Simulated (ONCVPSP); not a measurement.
# An ONCV potential for carbon, from input to tests

Aim: build the potential from the settings below, then test how well it stands in for the atom: other configurations, scattering, ghost states and the plane-wave cutoff that it needs.

Program: ONCVPSP 4.0.1. Reference atom: revPBE, scalar-relativistic, spherical and spin-unpolarised. All values are calculated.

### 1 Settings

Typed settings, in words:

- element: carbon (C, Z = 6)
- type: optimised norm-conserving Vanderbilt (ONCV)
- frozen core: [He]
- valence charge: 4
- reference configuration: 2s1.5 2p2.5
- partial waves: 2s: rc 1.35 bohr, ncon 4, nbas 7, qcut 6.1 1/bohr, 2 projectors, debl 2.2 Ha; 2p: rc 2.30 bohr, ncon 4, nbas 8, qcut 5.8 1/bohr, 2 projectors, debl 1 Ha; d scattering state at 0.13 Ha: rc 2.25 bohr, ncon 4, nbas 7, qcut 3.6 1/bohr, 2 projectors, debl 1.1 Ha
- local potential: polynomial inside 0.95 bohr (lpopt 5, dvloc0 -1 Ha)
- core correction: Teter function fitted to the true core (icmod 2), fcfact 0.3

The nodes and maxima of the atom's own shells, from an earlier all-electron run, set the scale for the radii.

All-electron outer shells of the reference configuration (revPBE, scalar-relativistic, ld1.x):

| shell | level (eV) | outermost node (bohr) | outermost maximum (bohr) |
| --- | --- | --- | --- |
| 1s | -274.14 | – | 0.17 |
| 2s | -14.02 | 0.38 | 1.22 |
| 2p | -5.46 | – | 1.20 |

### 2 The generation run

Input file C.dat:

```
# ATOM AND REFERENCE CONFIGURATION
# atsym  z   nc   nv     iexc    psfile
  C 6.00    1    2  -102130      upf
#
#   n    l    f
    1    0    2.00
    2    0    1.50
    2    1    2.50
#
# PSEUDOPOTENTIAL AND OPTIMIZATION
# lmax
    2
#
#   l,   rc,      ep,       ncon, nbas, qcut
    0    1.35    0.00    4    7    6.10
    1    2.30    0.00    4    8    5.80
    2    2.25    0.13    4    7    3.60
#
# LOCAL POTENTIAL
# lloc, lpopt,  rc(5),   dvloc0
    4    5    0.95   -1.00
#
# VANDERBILT-KLEINMAN-BYLANDER PROJECTORs
# l, nproj, debl
    0    2    2.20
    1    2    1.00
    2    2    1.10
#
# MODEL CORE CHARGE
# icmod, fcfact, rcfact
    2    0.30    0.95
#
# LOG DERIVATIVE ANALYSIS
# epsh1, epsh2, depsh
   -2.00    5.00    0.02
#
# OUTPUT GRID
# rlmax, drl
    6.00    0.01
#
# TEST CONFIGURATIONS
# ncnf
    4
# nvcnf
#   n    l    f
    2
    2    0    2.00
    2    1    2.00
#
    2
    2    0    2.00
    2    1    1.00
#
    2
    2    0    2.00
    2    1    0.00
#
    2
    2    0    1.00
    2    1    3.00
#
```

Started as:

```console
$ oncvpsp.x < C.dat > C.out
```

What the program wrote to C.out (without the consistency checks and plot data):

```text
ONCVPSP  (Optimized Norm-Conservinng Vanderbilt PSeudopotential)
scalar-relativistic version 4.0.1

#   n    l    f        energy (Ha)
    1    0    2.00    -1.0074623E+01
    2    0    1.50    -5.1516865E-01
    2    1    2.50    -2.0080595E-01

Reference configufation results
  iterations    25
  all-electron total energy (Ha)   -3.76556671D+01

Begin loop to  construct optimized pseudo wave functions
and semi-local pseudopoentials for all angular momenta

   Wellstate for l =  0  n =  4
     eigenvalue =   1.6848
     asymptotic potential =   2.1848
     half-point radius =  3.8355

Calculating optimized projector #   1

 for l=   0

    Fraction of norm inside rc  0.437830
    Optimizing pswf for qcut=   6.10 a_B^-1,  ecut=  18.61 Ha
    Residual kinetic energy error=  2.81D-04 Ha

    Energy error per electron        Cutoff
         Ha          eV             Ha
         0.01000     0.27211        9.96
         0.00100     0.02721       15.64
         0.00010     0.00272       32.34
         0.00001     0.00027       64.70

Calculating optimized projector #   2

 for l=   0

    Fraction of norm inside rc  0.085375
    Optimizing pswf for qcut=   6.10 a_B^-1,  ecut=  18.61 Ha
    Residual kinetic energy error=  4.10D-04 Ha

    Energy error per electron        Cutoff
         Ha          eV             Ha
         0.01000     0.27211       10.20
         0.00100     0.02721       16.51
         0.00010     0.00272       28.16
         0.00001     0.00027       61.63

   Wellstate for l =  1  n =  4
     eigenvalue =   0.7992
     asymptotic potential =   1.2992
     half-point radius =  6.0541

Calculating optimized projector #   1

 for l=   1

    Fraction of norm inside rc  0.757174
    Optimizing pswf for qcut=   5.80 a_B^-1,  ecut=  16.83 Ha
    Residual kinetic energy error=  1.70D-06 Ha

    Energy error per electron        Cutoff
         Ha          eV             Ha
         0.01000     0.27211        8.46
         0.00100     0.02721       11.37
         0.00010     0.00272       13.54
         0.00001     0.00027       15.70

Calculating optimized projector #   2

 for l=   1

    Fraction of norm inside rc  0.136323
    Optimizing pswf for qcut=   5.80 a_B^-1,  ecut=  16.83 Ha
    Residual kinetic energy error=  1.29D-05 Ha

    Energy error per electron        Cutoff
         Ha          eV             Ha
         0.01000     0.27211        8.93
         0.00100     0.02721       12.33
         0.00010     0.00272       14.82
         0.00001     0.00027       17.64

   Wellstate for l =  2  n =  3
     eigenvalue =   0.1300
     asymptotic potential =   0.6300
     half-point radius = 12.5733

   Wellstate for l =  2  n =  4
     eigenvalue =   1.2300
     asymptotic potential =   1.7300
     half-point radius =  4.4559

Calculating optimized projector #   1

 for l=   2

    Fraction of norm inside rc  0.010457
    Optimizing pswf for qcut=   3.59 a_B^-1,  ecut=   6.45 Ha
    Residual kinetic energy error=  1.40D-05 Ha

    Energy error per electron        Cutoff
         Ha          eV             Ha
         0.01000     0.27211        0.44
         0.00100     0.02721        1.72
         0.00010     0.00272        4.09
         0.00001     0.00027        7.04

Calculating optimized projector #   2

 for l=   2

    Fraction of norm inside rc  0.311823
    Optimizing pswf for qcut=   3.59 a_B^-1,  ecut=   6.45 Ha
    Residual kinetic energy error=  4.66D-03 Ha

    Energy error per electron        Cutoff
         Ha          eV             Ha
         0.01000     0.27211        5.29
         0.00100     0.02721        8.25
         0.00010     0.00272       16.11
         0.00001     0.00027       29.93

Construct Vanderbilt / Kleinmman-Bylander projectors

B matrix Hermiticity error, ll=   0
   1   2   -8.2497E-05

  Orthonormal projector coefficients  7.8715E+00  1.1467E+00

B matrix Hermiticity error, ll=   1
   1   2   -2.0675E-05

  Orthonormal projector coefficients -1.9815E+00 -8.4637E-01

B matrix Hermiticity error, ll=   2
   1   2    3.7378E-06

  Orthonormal projector coefficients -1.1308E+01 -1.6346E+00

Model core correction analysis
  based on d2Exc/dn_idn_j

d2excae - all-electron derivatives

   -5.200185D-02   -4.359506D-02
   -4.360019D-02   -4.045825D-02

d2excps - pseudofunction derivatives with no core correction

   -5.042134D-02   -4.455627D-02
   -4.455967D-02   -4.137790D-02

rms 2nd derivative error    1.138893E-03

amplitude prefactor, scale prefactor
    8.0532    1.2398

d2excps - pseudofunction derivatives with core correction

   -5.008631D-02   -4.529423D-02
   -4.529677D-02   -4.224008D-02

rms 2nd derivative error    1.775512E-03

Pseudoatom total energy   -5.167924

Diagnostic tests using Vanderbilt-Kleinman-Bylander pseudopotentials
  1 or more projectors used as specified by nproj input data

   l    rcore       rmatch      e in        delta e   norm test  slope test

   0   1.3524621   1.3935258  -0.5151687  -0.0000046   1.0000270   1.0000490
   0   1.3524621   1.3935258   1.6848314   0.0000006   1.0001466   1.0001466

   1   2.3032729   2.3732052  -0.2008060  -0.0000006   1.0000164   1.0000204
   1   2.3032729   2.3732052   0.7991941   0.0000044   1.0000469   1.0000469

   2   2.2623066   2.3309951   0.1300000   0.0000019   0.9999989   0.9999989
   2   2.2623066   2.3309951   1.2300000   0.0000045   1.0000101   1.0000101

 Testing for bound ghosts
   n   l    E NL Schr. Eq   E Basis Diag.   E Cutoff

   1   0       -0.515173       -0.504325    102.20

   2   1       -0.200807       -0.199979     57.00

       2                       -1.737911     49.75  WARNING - GHOST(-)

 Testing for highly-localized positive-energy ghosts
       l    <radius>/rc     E Basis Diag.   E Cutoff

Test configuration 0

   n   l     f        eae           eps        diff
   1   0  2.0000  -10.07462333
   2   0  1.5000   -0.51516865   -0.51517326   -4.61D-06
   2   1  2.5000   -0.20080595   -0.20080656   -6.09D-07

    Total energies and differences
      AE_ref= -3.76556671D+01  AE_tst= -3.76556671D+01  dif=  0.00D+00
      PS_ref= -5.16792361D+00  PS_tst= -5.16792361D+00  dif=  0.00D+00
      PSP excitation error=  0.00D+00

Test configuration 1

   n   l     f        eae           eps        diff
   1   0  2.0000  -10.05568656
   2   0  2.0000   -0.50649457   -0.50528167    1.21D-03
   2   1  2.0000   -0.19249032   -0.19183254    6.58D-04

    Total energies and differences
      AE_ref= -3.76556671D+01  AE_tst= -3.78127627D+01  dif= -1.57D-01
      PS_ref= -5.16792361D+00  PS_tst= -5.32488272D+00  dif= -1.57D-01
      PSP excitation error= -1.36D-04

Test configuration 2

   n   l     f        eae           eps        diff
   1   0  2.0000  -10.60681759
   2   0  2.0000   -0.94792755   -0.94292562    5.00D-03
   2   1  1.0000   -0.62265180   -0.61463292    8.02D-03

    Total energies and differences
      AE_ref= -3.76556671D+01  AE_tst= -3.74155649D+01  dif=  2.40D-01
      PS_ref= -5.16792361D+00  PS_tst= -4.93107631D+00  dif=  2.37D-01
      PSP excitation error=  3.25D-03

Test configuration 3

   n   l     f        eae           eps        diff
   1   0  2.0000  -11.34619984
   2   0  2.0000   -1.48486696   -1.46572524    1.91D-02

    Total energies and differences
      AE_ref= -3.76556671D+01  AE_tst= -3.65307720D+01  dif=  1.12D+00
      PS_ref= -5.16792361D+00  PS_tst= -4.06467436D+00  dif=  1.10D+00
      PSP excitation error=  2.16D-02

Test configuration 4

   n   l     f        eae           eps        diff
   1   0  2.0000  -10.09254881
   2   0  1.0000   -0.52322195   -0.52439703   -1.18D-03
   2   1  3.0000   -0.20860736   -0.20922461   -6.17D-04

    Total energies and differences
      AE_ref= -3.76556671D+01  AE_tst= -3.74984197D+01  dif=  1.57D-01
      PS_ref= -5.16792361D+00  PS_tst= -5.01053462D+00  dif=  1.57D-01
      PSP excitation error= -1.42D-04
```

It took 2.3 s on 1 thread, shared host.

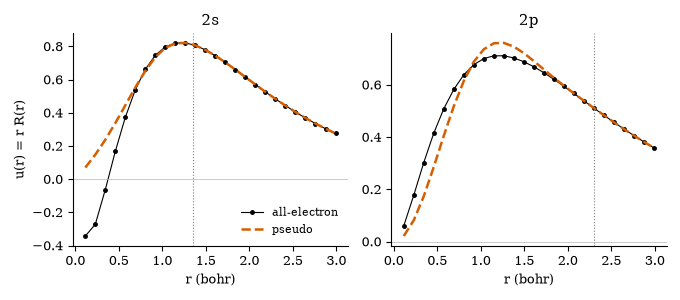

Bound waves of the atom and their pseudo partners (2s, 2p), with the matching radii dotted. The curves join 26 sampled radii.

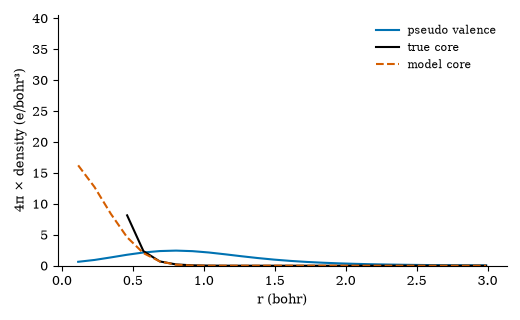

Valence density, true core and model core. The true core is left out near the nucleus, where the program caps it.

### 3 The configuration tests of the same run

Excitation and ionisation energies from 2s1.5 2p2.5, with the error of the potential.

| valence configuration | charge | ΔE all-electron (eV) | error AE − PS (meV) |
| --- | --- | --- | --- |
| 2s2 2p2 | 0 | -4.275 | -3.7 |
| 2s2 2p1 | +1 | 6.533 | +88 |
| 2s2 2p0 | +2 | 30.609 | +588 |
| 2s1 2p3 | 0 | 4.279 | -3.9 |

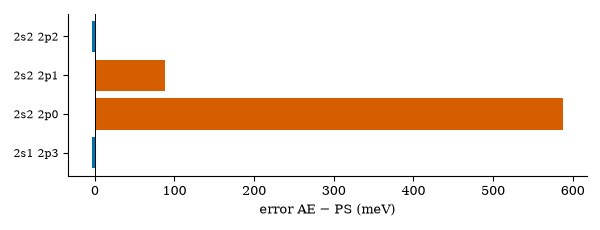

Error of the potential in each test configuration.

### 4 Scattering by logarithmic derivatives

Taken from the files of the generation run. The phase is arctan(r·R′/R) of the radial function R, unwrapped, with energies in Ha. A pole is an energy at which the radial function vanishes at the test radius. The pseudo phase is shifted by a multiple of π to meet the all-electron one at the reference energy. Levels narrower than the energy grid can be missing from the poles. The last column is the largest difference on the grid between −0.5 and +0.5 Ha.

```tsv
channel	radius (bohr)	reference (Ha)	poles AE	poles PS	window around the reference with phases within 0.05 rad (Ha)	largest difference near zero (rad)
s	1.37	-0.52	1.95	1.95	the whole range	0.000
p	2.33	-0.20	0.10, 2.99	0.10, 2.92	below 3.9	0.000
d	2.29	0.13	2.00	-1.73, 2.02	-1.7 to 2.9	0.001
```

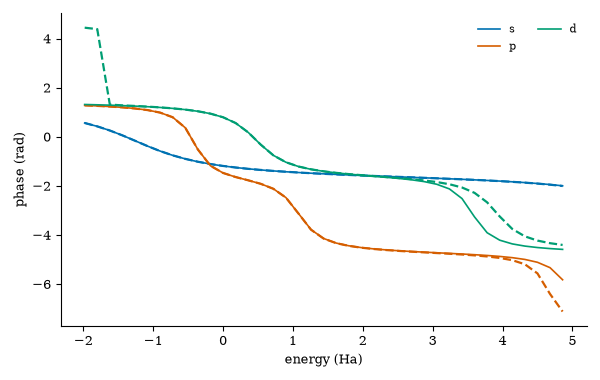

All-electron (solid) and pseudo (dashed) phases against energy.

### 5 Plane-wave cutoff and ghosts

From the same output: the cutoffs (Ha) at which the residual kinetic energy of the hardest occupied pseudo-wave falls to 1 and 0.1 mHa per electron are 16 Ha and 32 Ha.

The program's own ghost test: GHOST(-) flagged for d at -47.3 eV; no localised positive-energy state flagged.

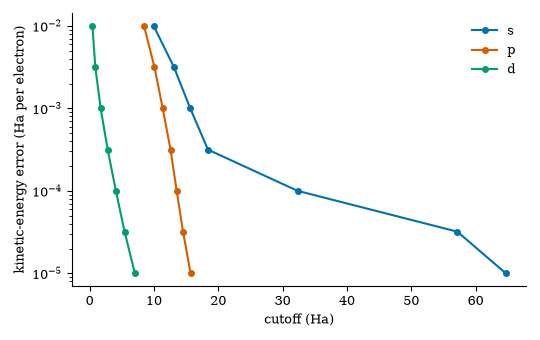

Convergence profile of the first projector's wave in each channel.

### 6 Summary of results

| quantity | value |
| --- | --- |
| cutoffs for 1 and 0.1 mHa per electron, occupied waves | 16 Ha and 32 Ha |
| bound ghosts | d at -47.29 eV |
| GHOST(+) flags | none at low energy |
| largest test error (AE − PS) | +588 meV, for 2s2 2p0 |
| largest phase difference near zero energy, channels read | 0.001 rad |
| rms error of d²Exc/dn², without and with the model core | 1.14 and 1.78 mHa |

What this shows: It has a bound ghost (d), a state that the atom doesn't have, and that rules the file out. The worst unpolarised test, 2s2 2p0, is off by 588 meV on 30.6 eV; by total energies transferability rates as poor. By its cutoff, 16 Ha for the looser tolerance, it is soft on the atom at that tolerance. At the looser tolerance the 2s wave is the slowest; 2p needs 11 Ha. Near zero energy the phases of the channels with partial waves agree within 0.001 rad. The pseudo curves have a pole with no partner nearby in the atom's: d at -1.73 Ha. All of this concerns the isolated atom, not yet a solid.
